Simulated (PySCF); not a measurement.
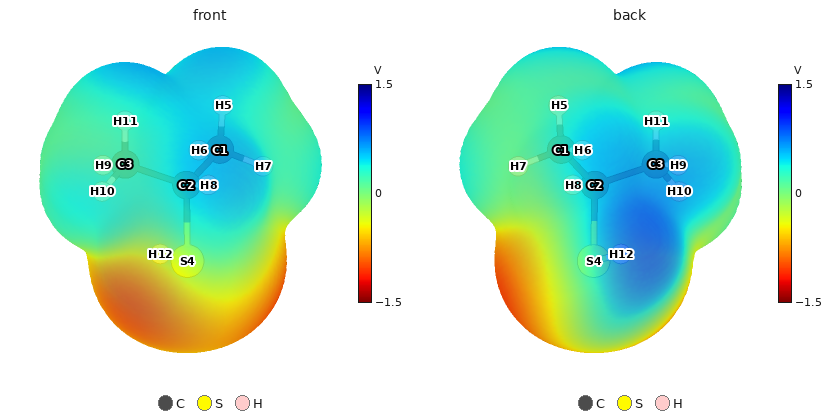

C₃H₈S. The electrostatic potential painted on the density surface at 0.001 e/bohr³, seen from the front and from behind; red is negative and blue positive.

Geometry: GFN2-xTB.

These are results of PySCF, PBE0/pcSseg-1, SCF density, gas phase, non-relativistic, not measurements.

```xyz
12

C     0.5947    1.1430   -0.3380
C     0.1295   -0.0064    0.5398
C    -1.1850   -0.6030    0.0664
S     1.4258   -1.3081    0.6290
H    -0.1333    1.9516   -0.3073
H     0.7028    0.8149   -1.3706
H     1.5530    1.5252    0.0056
H     0.0396    0.3252    1.5772
H    -1.0974   -0.9525   -0.9611
H    -1.4733   -1.4428    0.6941
H    -1.9702    0.1495    0.1096
H     1.4150   -1.5973   -0.6707
```

Question: Where is the surface potential most negative and most positive?

Answer: The most negative region (about −1.0 V) lies over S4, the most positive (about +0.9 V) over H12.

Time and hardware: the PBE0/pcSseg-1 NMR shielding run behind this (12 atoms in its input) took 18 s (wall time) on one thread of Arm Neoverse N1, with a peak memory of 0.54 GiB. The host was shared with other jobs, which can slow a run.
